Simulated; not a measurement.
**1T-MnO2 monolayer in a perpendicular field**

Aim: how the 1T-MnO2 monolayer screens a field along its normal, and what the field does to its bands. A positive field points along +c.

Program: an electronic-structure code. Level of theory: plane-wave DFT, PBE+U-D3(BJ), built-in PAW. Results are calculated unless marked as measured.

## 1. Starting point

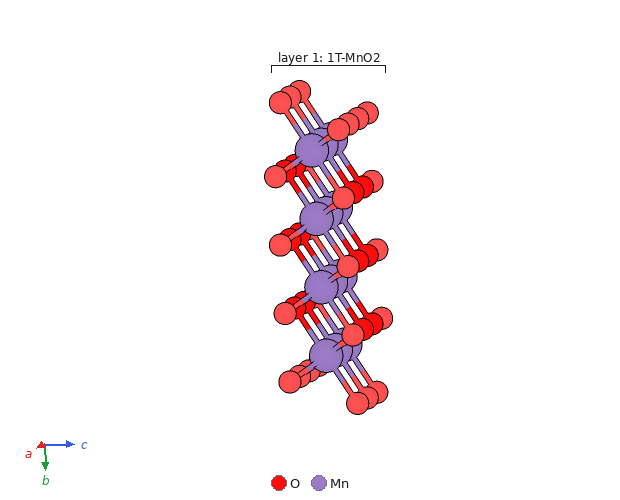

The cell as given, from the side, with the c axis across the page (oxygen red, manganese light purple). 2×3×1 cells are drawn. Some periodic images of atoms are drawn too.

The cell holds 3 atoms: 2 O and 1 Mn. Its edges and angles: a = 2.784 Å, b = 2.784 Å, c = 35.241 Å, α = 90.0°, β = 90.0°, γ = 120.0°. Vacuum lies along c.

## 2. Relaxing the slab

The starting cell is a guess, so the in-plane lattice and the atoms are relaxed first, with the slab cut off from its images along the normal.

File input.yaml:

```yaml
crystal:
  lattice:
    - [2.783753, 0.0, 0.0]
    - [-1.3918765, 2.4108008159, 0.0]
    - [0.0, 0.0, 35.2407170856]
  atoms:
    - { symbol: O, position: [0.6666666667, 0.3333333333, 0.4696272201] }
    - { symbol: Mn, position: [0.0, 0.0, 0.5], spin: 4.0 }
    - { symbol: O, position: [0.3333333333, 0.6666666667, 0.5303727799] }
  periodic: [true, true, false]
magnetization:
  spin_polarized: true
kpoints:
  mp_grid: { grid: [12, 12, 1] }
hamiltonian:
  xc: pbe
  dispersion: d3bj
  hubbard: { sites: [{ species: Mn, l: d, u_eff: 2.0 }] }
scf:
  occupations: { method: fermi_dirac, width: 0.05 }
  convergence: { dr2_threshold: 1.0e-09 }
relax:
  f_tol: 0.004
  max_steps: 90
  cell: {}
output:
  write_potential: true
  write_density: true
  volumetric_format: npy
```

Command:

```console
$ dft run input.yaml --threads 2 --pin off --max-ram 3072MiB --backend cpu --events-out ev --progress --plain --runs-dir out
```

Numbers of over 12 decimals in the logs are rounded to 6 here.

The log of the run:

```text
Warning: relax.cell: scf.convergence.dr2_threshold = 1e-9 eV is looser than the 2.03531942183e-10 eV advised for a relaxation that steers and ends on the stress (1e-10 eV for each atom of the cell: 3, times the square of relax.cell.stress_2d_tol = 0.05 N/m over 12.1 Å (the atoms' height at the walk's start and 5 Å past either face), 4.118e-2 GPa, over a crystal's default 0.05). What an SCF threshold leaves in a stress goes as its square root, and in the free energy as the threshold itself, and one threshold admits the most on a small cell: [figures from the program's tests cut] Set scf.convergence.dr2_threshold to 2.03531942183e-10 eV or tighter. [rest of the remark cut]
O: projections on atomic orbitals take those of the free atom [He] 2s2 2p4, of charge +0.00 (hamiltonian.pseudopotentials.projection_atoms); the dataset's partial waves leave at most 1.9e-8 of an orbital's norm unspanned inside its sphere
Mn: projections on atomic orbitals take those of the free atom [Ne] 3s2 3p6 3d5 4s2, of charge +0.00 (hamiltonian.pseudopotentials.projection_atoms); the dataset's partial waves leave at most 9.0e-7 of an orbital's norm unspanned inside its sphere
Engine: dft, x86_64-unknown-linux-gnu
Pseudopotentials: kind: paw
Pseudopotential: O, paw, valence charge 6, recommended cutoff 420 eV (normal), O.paw
Pseudopotential: Mn, paw, valence charge 15, recommended cutoff 420 eV (normal), Mn.paw
Functional definition: PBE
  parameter kappa = 0.804
  parameter beta = 0.066725
  exchange = pbe_x(kappa = kappa, mu = beta*pi^2/3)
  correlation = pbe_c(beta = beta)
Crystal: 3 atoms, lattice volume = 236.503 Å³
Basis set: ecut = 420 eV, 4689 PW (Γ), exchange–correlation on 40×40×480 points (8 copies of the dense FFT grid, shifted against one another)
Bands: 20, of which v1, the nominal top of the filled ones, is band 14 counted from 1 (13 counted from 0)
Symmetry: 12 space group operations
Space group: P-3m1 (ITA 164), of the structure as read, at distance tolerance 6.2e-5 Å
Magnetic group: BNS 164.85 (UNI 1315), of the structure as read, at distance tolerance 6.2e-5 Å
k-points: 19 of 144
Non-local potential: O, projectors of the file, l = 0: 2, l = 1: 2, l = 2: 1
Non-local potential: Mn, projectors of the file, l = 0: 3, l = 1: 2, l = 2: 3, l = 3: 1
PAW form: soft (Blöchl's): semilocal exchange-correlation on the pseudo side does not see the compensation charge
PAW one-centre angular grid: O, 110 points (default); XC on 64 Gauss nodes
PAW one-centre angular grid: Mn, 590 points (default); XC on 64 Gauss nodes
Initial density: superposition of atomic densities (neutral atoms: chi_scale 0, normalization atom)
Starting moments: Σ|m| = 4 μB on 1 of 3 sites
Initial wavefunctions: pseudopotential atomic-orbital guess
Functional: x = pbe(κ = 0.804, μ = 0.219515), c = pbe(β = 0.066725)
SCF iter   1: F=—  HF=-5034.293165 eV  |F-HF|=—  |Δ(HF+E_count)|=         —  Δρ=4.89e-2 (↑4.89e-2 ↓3.61e-2)  dr2=1.45e1  dr2_m=6.36e-1  M=3.000 μB ∫|m|=3.445 μB  β_m=0.30  ethr=3.10e-3  ⟨swp⟩=13.2  Hψ=6474  notcnv=0
preconditioner: auto → Resta (q_TF=auto, 1.900 Å⁻¹)  ε∞=1.5  [insulator: Δε(μ)=1.626 eV  Ē_g=14.401 eV  σ=0.050 eV  W_gap=1.00  n_scr=20 (ndim 8)  ℏωp=10.5 eV  f_vac=0.842  D(μ)=0.00/eV (n_scr^D=0)  ε∞_Penn≈1.5  vacuum switching on, ρ_ref=1.5e-2 e/Å³]
spin=Collinear: Resta preconditioning applied to the charge; magnetization (m = ρ↑ − ρ↓) channel mixes plain (no charge-response kernel on spin).
SCF iter   2: F=—  HF=-5032.969267 eV  |F-HF|=—  |Δ(HF+E_count)|=    1.32e0  Δρ=2.88e-2 (↑2.77e-2 ↓2.88e-2)  dr2=6.58e0  dr2_m=1.02e-1  M=3.000 μB ∫|m|=3.430 μB  β_m=0.30  ethr=3.10e-3  ⟨swp⟩=5.5  Hψ=2690  notcnv=0  defer=57
SCF iter   3: F=—  HF=-5032.301001 eV  |F-HF|=—  |Δ(HF+E_count)|=   6.68e-1  Δρ=1.21e-2 (↑1.21e-2 ↓8.90e-3)  dr2=5.23e-1  dr2_m=9.78e-2  M=3.000 μB ∫|m|=3.469 μB  β_m=0.30  ethr=3.10e-3  ⟨swp⟩=4.3  Hψ=2284  notcnv=0  defer=49
SCF iter   4: F=—  HF=-5032.325861 eV  |F-HF|=—  |Δ(HF+E_count)|=   2.49e-2  Δρ=6.44e-3 (↑5.92e-3 ↓6.44e-3)  dr2=9.86e-2  dr2_m=4.31e-2  M=3.000 μB ∫|m|=3.418 μB  β_m=0.30  ethr=1.94e-3  ⟨swp⟩=3.5  Hψ=1576  notcnv=0  defer=51
SCF iter   5: F=—  HF=-5032.364627 eV  |F-HF|=—  |Δ(HF+E_count)|=   3.88e-2  Δρ=4.96e-3 (↑4.96e-3 ↓3.13e-3)  dr2=1.88e-2  dr2_m=3.30e-2  M=3.000 μB ∫|m|=3.377 μB  β_m=0.30  ethr=3.65e-4  ⟨swp⟩=4.4  Hψ=1758  notcnv=0  defer=59
SCF iter   6: F=—  HF=-5032.392277 eV  |F-HF|=—  |Δ(HF+E_count)|=   2.77e-2  Δρ=3.23e-3 (↑3.23e-3 ↓2.98e-3)  dr2=5.50e-4  dr2_m=2.08e-2  M=3.000 μB ∫|m|=3.342 μB  β_m=0.30  ethr=6.97e-5  ⟨swp⟩=3.6  Hψ=1577  notcnv=0  defer=61
SCF iter   7: F=—  HF=-5032.410236 eV  |F-HF|=—  |Δ(HF+E_count)|=   1.80e-2  Δρ=2.86e-3 (↑2.37e-3 ↓2.86e-3)  dr2=9.48e-4  dr2_m=1.47e-2  M=3.000 μB ∫|m|=3.310 μB  β_m=0.30  ethr=2.04e-6  ⟨swp⟩=3.4  Hψ=1750  notcnv=0  defer=61
SCF iter   8: F=—  HF=-5032.421195 eV  |F-HF|=—  |Δ(HF+E_count)|=   1.10e-2  Δρ=2.39e-3 (↑2.39e-3 ↓2.23e-3)  dr2=5.37e-5  dr2_m=1.16e-2  M=3.000 μB ∫|m|=3.284 μB  β_m=0.30  ethr=2.04e-6  ⟨swp⟩=2.5  Hψ=1393  notcnv=0  defer=61
Mixer restart at iter 8: flushing history
spin-set hold released at iteration 8 (site moments contracting): the magnetisation degrees of freedom join the quasi-Newton model from the next iteration; the mixer history was flushed
SCF iter   9: F=—  HF=-5032.428360 eV  |F-HF|=—  |Δ(HF+E_count)|=   7.17e-3  Δρ=2.05e-3 (↑2.05e-3 ↓1.98e-3)  dr2=9.98e-6  dr2_m=8.81e-3  M=3.000 μB ∫|m|=3.261 μB  β_m=0.42  ethr=1.99e-7  ⟨swp⟩=3.5  Hψ=1615  notcnv=0  defer=61
SCF iter  10: F=—  HF=-5032.441409 eV  |F-HF|=—  |Δ(HF+E_count)|=   1.30e-2  Δρ=1.53e-3 (↑1.53e-3 ↓5.39e-4)  dr2=2.28e-3  dr2_m=2.30e-3  M=3.000 μB ∫|m|=3.190 μB  β_m=0.62  ethr=3.70e-8  ⟨swp⟩=5.7  Hψ=2653  notcnv=0  defer=61
SCF iter  11: F=—  HF=-5032.444251 eV  |F-HF|=—  |Δ(HF+E_count)|=   2.84e-3  Δρ=1.36e-3 (↑8.28e-4 ↓1.36e-3)  dr2=1.02e-2  dr2_m=4.21e-4  M=3.000 μB ∫|m|=3.143 μB  β_m=0.50  ethr=3.70e-8  ⟨swp⟩=4.9  Hψ=2429  notcnv=0  defer=62
SCF iter  12: F=—  HF=-5032.443286 eV  |F-HF|=—  |Δ(HF+E_count)|=   9.65e-4  Δρ=4.73e-4 (↑2.65e-4 ↓4.73e-4)  dr2=1.10e-3  dr2_m=7.11e-5  M=3.000 μB ∫|m|=3.141 μB  β_m=0.75  ethr=3.70e-8  ⟨swp⟩=4.8  Hψ=2292  notcnv=0  defer=62
SCF iter  13: F=—  HF=-5032.443199 eV  |F-HF|=—  |Δ(HF+E_count)|=   8.75e-5  Δρ=7.43e-5 (↑5.70e-5 ↓7.43e-5)  dr2=3.01e-5  dr2_m=2.56e-6  M=3.000 μB ∫|m|=3.140 μB  β_m=0.69  ethr=3.70e-8  ⟨swp⟩=3.7  Hψ=1661  notcnv=0  defer=62
[...]
spin=Collinear: Resta preconditioning applied to the charge; magnetization (m = ρ↑ − ρ↓) channel mixes plain (no charge-response kernel on spin).
SCF iter   2: F=—  HF=-5032.989415 eV  |F-HF|=—  |Δ(HF+E_count)|=    1.53e0  Δρ=2.75e-2 (↑2.50e-2 ↓2.75e-2)  dr2=5.58e0  dr2_m=1.24e-1  M=3.000 μB ∫|m|=3.502 μB  β_m=0.30  ethr=3.10e-3  ⟨swp⟩=5.4  Hψ=2649  notcnv=0  defer=58
SCF iter   3: F=—  HF=-5032.465102 eV  |F-HF|=—  |Δ(HF+E_count)|=   5.24e-1  Δρ=1.28e-2 (↑1.28e-2 ↓9.27e-3)  dr2=5.54e-1  dr2_m=1.43e-1  M=3.000 μB ∫|m|=3.499 μB  β_m=0.30  ethr=3.10e-3  ⟨swp⟩=4.1  Hψ=2233  notcnv=0  defer=37
SCF iter   4: F=—  HF=-5032.508091 eV  |F-HF|=—  |Δ(HF+E_count)|=   4.30e-2  Δρ=6.94e-3 (↑6.28e-3 ↓6.94e-3)  dr2=9.15e-2  dr2_m=6.15e-2  M=3.000 μB ∫|m|=3.468 μB  β_m=0.30  ethr=2.05e-3  ⟨swp⟩=3.4  Hψ=1644  notcnv=0  defer=37
SCF iter   5: F=—  HF=-5032.560754 eV  |F-HF|=—  |Δ(HF+E_count)|=   5.27e-2  Δρ=5.76e-3 (↑5.76e-3 ↓3.61e-3)  dr2=2.22e-2  dr2_m=4.84e-2  M=3.000 μB ∫|m|=3.431 μB  β_m=0.30  ethr=3.39e-4  ⟨swp⟩=4.2  Hψ=1792  notcnv=0  defer=49
SCF iter   6: F=—  HF=-5032.593057 eV  |F-HF|=—  |Δ(HF+E_count)|=   3.23e-2  Δρ=3.57e-3 (↑3.57e-3 ↓3.37e-3)  dr2=4.88e-4  dr2_m=2.80e-2  M=3.000 μB ∫|m|=3.404 μB  β_m=0.30  ethr=8.21e-5  ⟨swp⟩=3.4  Hψ=1536  notcnv=0  defer=53
SCF iter   7: F=—  HF=-5032.613069 eV  |F-HF|=—  |Δ(HF+E_count)|=   2.00e-2  Δρ=3.07e-3 (↑2.52e-3 ↓3.07e-3)  dr2=1.13e-3  dr2_m=1.81e-2  M=3.000 μB ∫|m|=3.378 μB  β_m=0.30  ethr=1.81e-6  ⟨swp⟩=3.3  Hψ=1827  notcnv=0  defer=53
SCF iter   8: F=—  HF=-5032.624582 eV  |F-HF|=—  |Δ(HF+E_count)|=   1.15e-2  Δρ=2.49e-3 (↑2.49e-3 ↓2.31e-3)  dr2=9.50e-5  dr2_m=1.34e-2  M=3.000 μB ∫|m|=3.356 μB  β_m=0.30  ethr=1.81e-6  ⟨swp⟩=2.8  Hψ=1470  notcnv=0  defer=53
Mixer restart at iter 8: flushing history
spin-set hold released at iteration 8 (site moments contracting): the magnetisation degrees of freedom join the quasi-Newton model from the next iteration; the mixer history was flushed
SCF iter   9: F=—  HF=-5032.631747 eV  |F-HF|=—  |Δ(HF+E_count)|=   7.16e-3  Δρ=2.04e-3 (↑2.04e-3 ↓1.99e-3)  dr2=1.15e-5  dr2_m=9.45e-3  M=3.000 μB ∫|m|=3.338 μB  β_m=0.52  ethr=3.52e-7  ⟨swp⟩=3.0  Hψ=1543  notcnv=0  defer=53
SCF iter  10: F=—  HF=-5032.644326 eV  |F-HF|=—  |Δ(HF+E_count)|=   1.26e-2  Δρ=1.56e-3 (↑1.56e-3 ↓1.97e-4)  dr2=4.58e-3  dr2_m=1.74e-3  M=3.000 μB ∫|m|=3.270 μB  β_m=0.61  ethr=4.24e-8  ⟨swp⟩=4.8  Hψ=2408  notcnv=0  defer=53
SCF iter  11: F=—  HF=-5032.645246 eV  |F-HF|=—  |Δ(HF+E_count)|=   9.20e-4  Δρ=1.09e-3 (↑4.87e-4 ↓1.09e-3)  dr2=5.09e-3  dr2_m=4.44e-4  M=3.000 μB ∫|m|=3.244 μB  β_m=0.57  ethr=4.24e-8  ⟨swp⟩=5.7  Hψ=2588  notcnv=0  defer=53
SCF iter  12: F=—  HF=-5032.644925 eV  |F-HF|=—  |Δ(HF+E_count)|=   3.20e-4  Δρ=4.89e-4 (↑2.01e-4 ↓4.89e-4)  dr2=9.50e-4  dr2_m=9.47e-5  M=3.000 μB ∫|m|=3.236 μB  β_m=0.78  ethr=4.24e-8  ⟨swp⟩=3.7  Hψ=1902  notcnv=0  defer=51
SCF iter  13: F=—  HF=-5032.644862 eV  |F-HF|=—  |Δ(HF+E_count)|=   6.31e-5  Δρ=8.65e-5 (↑6.60e-5 ↓8.65e-5)  dr2=3.62e-5  dr2_m=4.70e-6  M=3.000 μB ∫|m|=3.231 μB  β_m=0.67  ethr=4.24e-8  ⟨swp⟩=3.6  Hψ=1709  notcnv=0  defer=51
SCF iter  14: F=—  HF=-5032.644859 eV  |F-HF|=—  |Δ(HF+E_count)|=   3.13e-6  Δρ=1.31e-5 (↑9.01e-6 ↓1.31e-5)  dr2=1.90e-7  dr2_m=2.47e-7  M=3.000 μB ∫|m|=3.230 μB  β_m=0.83  ethr=4.24e-8  ⟨swp⟩=2.8  Hψ=1316  notcnv=0  defer=51
SCF iter  15: F=—  HF=-5032.644859 eV  |F-HF|=—  |Δ(HF+E_count)|=   1.10e-7  Δρ=2.17e-6 (↑2.17e-6 ↓1.07e-6)  dr2=3.99e-9  dr2_m=5.06e-9  M=3.000 μB ∫|m|=3.230 μB  β_m=0.92  ethr=7.05e-10  ⟨swp⟩=3.9  Hψ=1692  notcnv=0  defer=51
SCF iter  16: F=—  HF=-5032.644859 eV  |F-HF|=—  |Δ(HF+E_count)|=   3.39e-9  Δρ=7.17e-7 (↑7.17e-7 ↓2.53e-7)  dr2=1.22e-9  dr2_m=2.46e-10  M=3.000 μB ∫|m|=3.230 μB  β_m=0.81  ethr=3.70e-12  ⟨swp⟩=4.8  Hψ=2346  notcnv=0
SCF iter  17: F=-5032.644859 eV  HF=-5032.644859 eV  |F-HF|=6.91e-11  |Δ(HF+E_count)|=  1.64e-10  Δρ=1.32e-7 (↑1.32e-7 ↓4.90e-8)  dr2=3.50e-11  dr2_m=1.28e-11  M=3.000 μB ∫|m|=3.230 μB  ethr=3.70e-12  ⟨swp⟩=2.8  Hψ=1541  notcnv=0
SCF 1 converged in 17 iterations: F = -5032.644859 eV  dr2 = 3.50e-11
a single-point calculation of the run's input, under the relaxation's own `scf.mixing.negative_modes` where the relaxation goes by `scf.lower_state_search: light` itself or types `scf.max_iter`, was made at the relaxed geometry, from the atoms, in 17 SCF iterations in all. It converged +0.0 meV from the relaxation's final energy, with moments (-0.03, 2.66, -0.03 Bohr magnetons, atom by atom), which does not count as lower, and the relaxation's result stands. No further magnetic order was relaxed to its end, and one can end lower (see `relax.adjacent_minimum`).
SCF converged after 8 iterations
an eigenvalue changed by more than its tolerance at an iteration that met the thresholds in force, so the SCF went on 3 times, its first undamped step at iteration 6: the last check found none over its tolerance
Magnetization: 3.0000 μB (15.0000 up, 12.0000 down)
Absolute magnetization: 3.2313 μB (∫|ρ↑−ρ↓|, with the PAW one-centre terms)
Spin contamination: 0.0692 ħ² per cell (⟨S²⟩ above its minimum at these occupations)
Per-site moments (μB) at R_I (Å): [(-0.032526, 0.792206), (2.656658, 0.792206), (-0.032526, 0.792206)]
Free energy (F): -5032.644859 eV
Harris-Foulkes:  -5032.644859 eV  (|F-HF|=8.19e-12)
Internal energy: -5032.644859 eV  (E = F + TS)
E sigma→0 (E₀):  -5032.644859 eV
Fermi energy:    -7.138608 eV
--- Per-component energies (eV) ---
  E_band       = -782.448628
  E_kinetic    = 647.363288
  E_local      = -75146.848186  (includes V_loc(G=0)·N_el)
  E_nonlocal   = 333.643067
  E_hartree    = 37038.983234
  E_xc         = -260.211115
  E_vxc        = -332.402857  (∫ρ·V_xc dr)
  E_hubbard    = 1.284034  (on-site DFT+U / exact-exchange correction)
  E_vhub       = -2.480465  (the Hubbard potential's part of the band-sum identity)
  E_paw        = -1610.634555  (= ΣΔE_a)
  E_vpaw       = -359.694707  (= ΣTr[D̂ρ^β])
  E_aug_tail   = 0.004829  (compensation charges beyond the density's cutoff)
  E_ewald      = 33964.032570
  E_disp       = -0.262025  (pairwise vdW)
  E_smearing   = -0.000000  (= −TS)
  E_closure    = -0.000000  (closes the sum)
  Σ components = -5032.644859   (vs F -5032.644859, Δ=0.00e0)
--- Forces (eV/Å), atoms counted from 1 ---
  atom   1  O     -0.00000000    -0.00000000    -0.00016706
  atom   2  Mn     0.00000000     0.00000000     0.00000000
  atom   3  O      0.00000000     0.00000000     0.00016706
  max |Σ_I F_I| component: 9.25e-18 eV/Å
--- 2D stress c σ (N/m, compression-positive) ---
        0.045316       0.000000      -0.000000
        0.000000       0.045316      -0.000000
       -0.000000      -0.000000       0.000000
  P = ½ c Tr σ = 0.0453 N/m
--- Band table (eV; the first three rows and the last of 38) ---
  k-point 0 ↑: bands = [... 10 lower, -10.9952, -9.2002, -8.8436, -8.8436, -8.3951, -4.8510, -4.8510, -0.9671, ... 2 higher]
  k-point 1 ↑: bands = [... 10 lower, -11.1208, -9.1361, -9.0442, -8.7834, -8.2860, -5.0873, -4.9011, -0.7366, ... 2 higher]
  k-point 2 ↑: bands = [... 10 lower, -11.3970, -9.5146, -8.7164, -8.7160, -8.2885, -5.6182, -5.0079, -0.1203, ... 2 higher]
  k-point 18 ↓: bands = [... 10 lower, -10.1992, -10.1992, -5.6306, -5.0073, -5.0073, -3.9034, -3.9034, 5.9702, ... 2 higher]
  the weakly bound empty levels are not read free of the cell's end (hubbard_term)
--- Relaxed structure (6 steps of the walk, 6 accepted, 2 SCFs on fresh bases) ---
  F+E_penalty+E_count = -5032.64485916 eV   max|allowed force component| = 1.671e-4 eV/Å   (the final SCF, on the basis selected at the relaxed cell)
  cell:  # Å, volume = 253.8977 Å³
    - [2.884309, 0.0, 0]
    - [-1.442154, 2.497885, 0]
    - [0, 0, 35.2407170856]
  atoms:
    - { symbol: O, position: [0.666667, 0.333333, 0.472853] }
    - { symbol: Mn, position: [0, 0, 0.500000] }
    - { symbol: O, position: [0.333333, 0.666667, 0.527147] }
```

Wall time 37 s (2 threads of Intel Xeon 6975P-C (Granite Rapids), shared host); peak memory 0.74 GiB; 72 s of CPU time.

The steps of the relaxation:

| step | energy less that of the first step (eV) | largest force component (eV/Å) | volume (Å³) |
| --- | --- | --- | --- |
| 1 | 0.0000 | 1.3495 | 236.50 |
| 2 | -0.1765 | 0.3682 | 249.81 |
| 3 | -0.1847 | 0.0526 | 252.93 |
| 4 | -0.1851 | 0.0008 | 252.45 |
| 5 | -0.1850 | 0.0003 | 252.75 |
| 6* | -0.2012 | 0.0012 | 252.75 |
| 7 | -0.2010 | 0.0001 | 253.90 |
| 8* | -0.2017 | 0.0002 | 253.90 |
| 8* | -0.2017 | 0.0002 | 253.90 |

Relaxation steps marked * repeat the geometry before them on a plane-wave basis chosen anew for their cell, so energy and pressure can jump there.

Forces are held to the 12 operations that the run works with; a distortion that breaks them can't arise in this run.

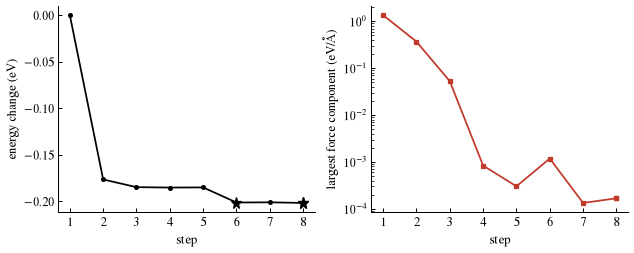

Energy and largest force along the relaxation. Stars mark steps on a basis chosen anew.

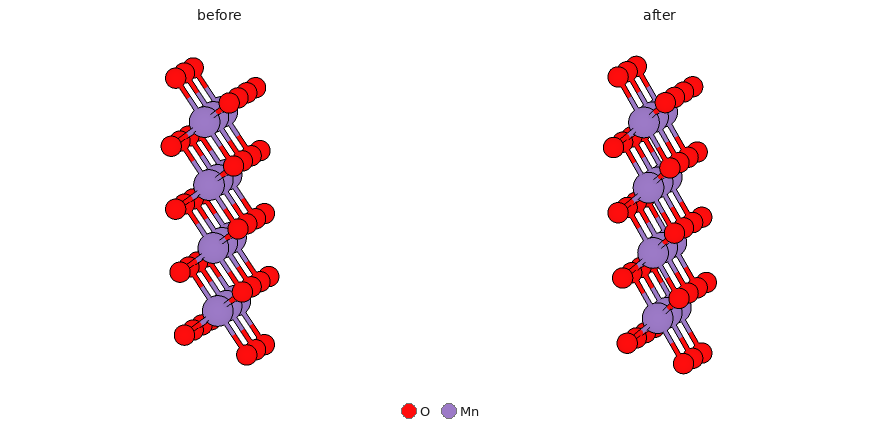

Before and after, at one scale.

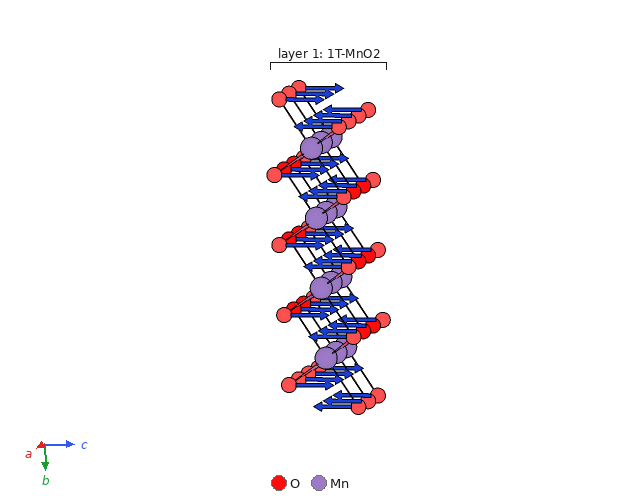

Displacements in the relaxation, exaggerated, measured against the changing cell; the longest in the cell stands for 0.11 Å. 2×3×1 cells are drawn. Some periodic images of atoms are drawn too.

| cell as run | before | after | change |
| --- | --- | --- | --- |
| a (Å) | 2.784 | 2.884 | +3.6 % |
| b (Å) | 2.784 | 2.884 | +3.6 % |

The atoms that moved most (Å, along periodic axes as changes of fractional coordinates times the final cell, across vacuum about the mean position):

| atom | dx | dy | dz | length |
| --- | --- | --- | --- | --- |
| O1 | 0.000 | 0.000 | 0.114 | 0.114 |
| O3 | 0.000 | 0.000 | -0.114 | 0.114 |

The relaxed structure:

```xyz
3
Lattice="2.8843 0.0000 0.0000 -1.4422 2.4979 0.0000 0.0000 0.0000 35.2407" Properties=species:S:1:pos:R:3
O     1.4422    0.8326   16.6637
Mn    0.0000    0.0000   17.6204
O     0.0000    1.6653   18.5770
```

Numbers from this step:

```
total moment      : 3.000 μB
site moments      : -0.03253, 2.657, -0.03253 μB
gap on the k-mesh : 2.260 eV
```

Site moment by atom:

| atom | site moment (μB) |
| --- | --- |
| O1 | -0.03 |
| Mn2 | 2.66 |
| O3 | -0.03 |

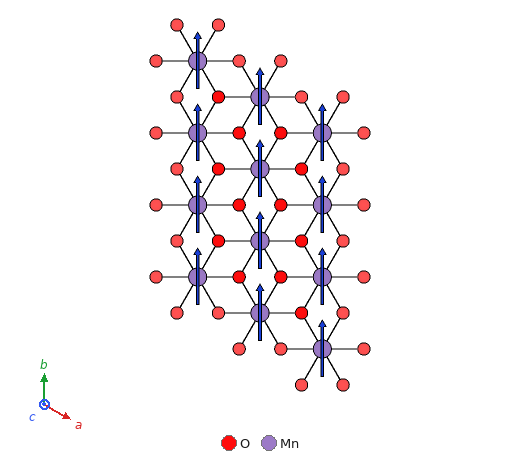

Site moment as arrows, the longest 2.66 μB. Up and down stand for the sign. Arrows give size and sign along the axis of quantisation, drawn up and down the page. 2×3×1 cells are drawn. Some periodic images of atoms are drawn too.

The lattice constant a goes from 2.784 to 2.884 Å.

(Continued in part 2 of 4.)

[Logs are printed without paths, hosts, clocks, repeated set-up lines and the standing remarks that a program may print on its own settings, such as how far it seeks lower states.]

[Hosts, paths, dates, database ids (printed as entryN), source tags and the programs' standing remarks are cut or masked in the printed files.]

[Maps of the electrostatic potential energy from the program leave out the sawtooth potential of an applied field or a dipole correction, so their vacuum need not be flat; planar profiles and work functions include it.]
